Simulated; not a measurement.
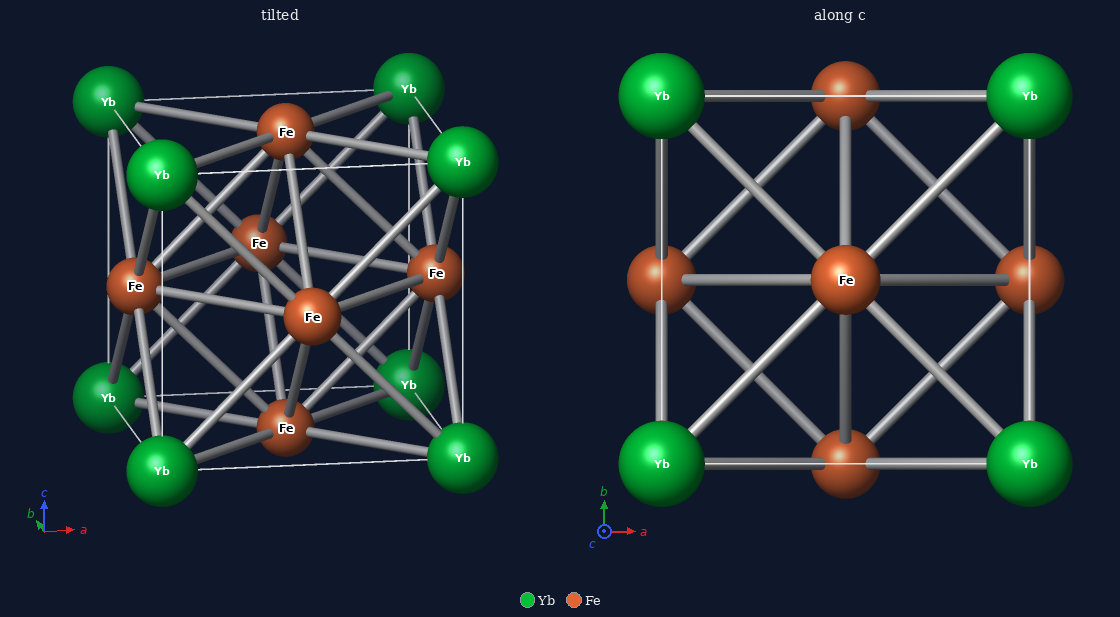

Ball-and-stick model, viewed slightly off an axis and along the c axis. The box is the conventional unit cell; atoms on or close to its faces, edges and corners are drawn wherever they repeat.

YbFe₃, Cu₃Au (L1₂) type, space group Pm-3m (No. 221), a = 3.915 Å, b = 3.915 Å, c = 3.915 Å, α = 90.00°, β = 90.00°, γ = 90.00°. The model was built from a structure type filled with these elements by a generator (whether the compound takes this form wasn't checked). Earlier steps of the study, as a rule a relaxation of our own, may have changed the cell and positions, so they can lie some per cent off the listed ones. It went into a calculation with the program.

This one geometry was computed with an electronic-structure code (DFT, plane waves, PAW) at three levels of theory: PBE, PBEsol and LDA.

### Which level gives the highest pressure at this volume, and what does that say about its equilibrium volume?

Highest: PBE (0.0 GPa), which points to the largest equilibrium volume. Lowest, with the smallest volume: LDA (-12.3 GPa). Levels within 0.5 GPa of each other can't be told apart.

### How does the band gap change with the level of theory?

All levels give a metal.

### Collect the results in a table.

| level | cutoff (eV) | k-mesh of the run's cell | gap (eV) | pressure (GPa) | absolute moment (μB/atom) |
| --- | --- | --- | --- | --- | --- |
| PBE | 420 | 8×8×8 | metal | 0.0 | 2.06 |
| PBEsol | 420 | 8×8×8 | metal | -6.7 | 2.05 |
| LDA | 420 | 8×8×8 | metal | -12.3 | 1.98 |

Gaps are taken on the k-mesh, the band path or extra points of each run.

Wall-clock times with 4 atoms in the input: PBEsol single point, 13 s; LDA single point, 15 s; PBE single point, 27 s. They ran on 2 threads of Arm Neoverse V2. Launch command: `dft run input.yaml --threads 2 --pin off --max-ram 2662MiB --backend cpu --events-out ev --progress --plain --runs-dir out`. Each time covers all that its run computed. The hosts were shared, and the program was a development build.
